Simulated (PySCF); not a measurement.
**Atomic calculation, with input and output: Ho⁺**

System: Ho⁺, configuration 1s2 2s2 2p6 3s2 3p6 3d10 4s2 4p6 4d10 4f11 5s2 5p6 6s1, multiplicity 5.
Method: unrestricted PBE0, x2c-TZVPPall plus 1 even-tempered diffuse shell per l, spin-free X2C-1e, Gaussian nucleus (PySCF).

### The input
```python
from pyscf import gto, scf, dft, mp, cc
import basis_set_exchange as bse
mol = gto.M(atom="Ho 0 0 0", charge=1, spin=4, symmetry="D2h",
            basis=gto.basis.parse(bse.get_basis("x2c-TZVPPall", elements=["Ho"], fmt="nwchem", augment_diffuse=1)),
            nucmod="G")
mf = dft.UKS(mol, xc="PBE0").sfx2c1e()
mf.irrep_nelec = {'Ag': (10, 9), 'B1g': (2, 2), 'B2g': (2, 2), 'B3g': (2, 2), 'Au': (1, 1), 'B1u': (6, 6), 'B2u': (6, 5), 'B3u': (6, 4)}
mf.kernel()
```

The script is an equivalent of what the driver set up; the driver started from orbitals of its own, so the log can be shorter than this script's would be, and it computed the properties (radii, ⟨L²⟩, response) afterwards. It held the occupations shell by shell, which the script's counts by irreducible representation don't always enforce.

Hardware: 1 CPU thread, shared host.

### Log (extracts)
```
damping factor = 0
level_shift factor = 0
DIIS = <class 'pyscf.scf.diis.CDIIS'>
diis_start_cycle = 1
diis_space = 10
diis_damp = 0
SCF conv_tol = 1e-09
SCF conv_tol_grad = None
number electrons alpha = 35  beta = 31
XC functionals = PBE0
    C. Adamo and V. Barone.,  J. Chem. Phys. 110, 6158 (1999)
    M. Ernzerhof and G. E. Scuseria.,  J. Chem. Phys. 110, 5029 (1999)
cycle= 1 E= -12615.4409999131  delta_E= -0.0102  |g|= 0.474  |ddm|= 0.46
cycle= 2 E= -12615.3648345716  delta_E= 0.0762  |g|= 1.04  |ddm|= 0.526
cycle= 3 E= -12615.4626383062  delta_E= -0.0978  |g|= 0.029  |ddm|= 0.31
cycle= 4 E= -12615.4627610491  delta_E= -0.000123  |g|= 0.00676  |ddm|= 0.0185
cycle= 5 E= -12615.4627661491  delta_E= -5.1e-06  |g|= 0.000358  |ddm|= 0.00491
cycle= 6 E= -12615.4627661687  delta_E= -1.96e-08  |g|= 5.32e-05  |ddm|= 0.000326
cycle= 7 E= -12615.462766169  delta_E= -3.06e-10  |g|= 3.01e-06  |ddm|= 2.13e-05
converged SCF energy = -12615.462766169  <S^2> = 6.0018239  2S+1 = 5.0007295
```

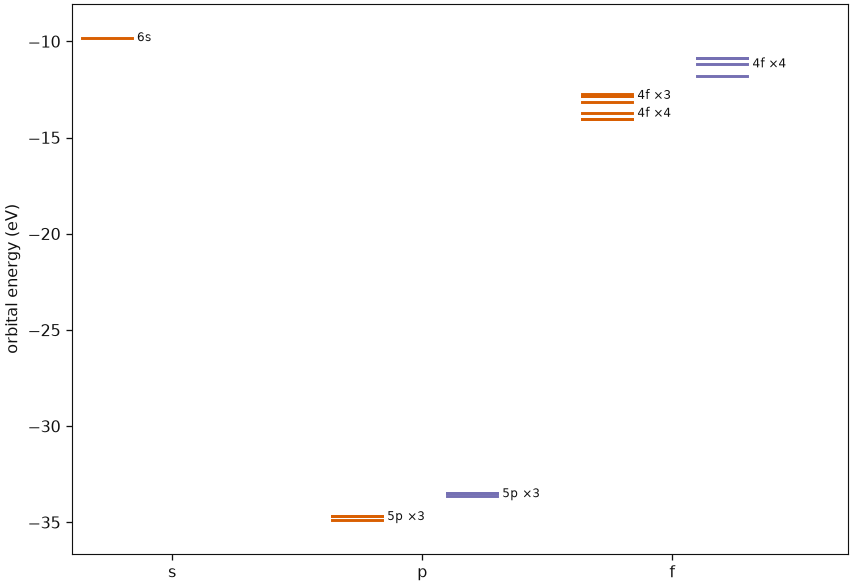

Figure 1. Orbital energies of the mean field, from the top down to −34.9 eV, by angular momentum, α spin at the left of each column and β at the right; ×n counts the orbitals under one label. The highest filled orbital is 6s α at −9.83 eV, the lowest empty one s β at −7.40 eV.

### Summary

| quantity | value |
| --- | --- |
| outcome | converged |
| total energy | −12615.4628 hartree |
| ⟨S²⟩ | 6.002 |
| ⟨L²⟩ | 34.01 |
| SCF iterations | 7 |
| CPU time | 7.2 s (integrals apart) |

### Remarks

⟨L²⟩ departs from that of the intended term, so the determinant mixes terms.
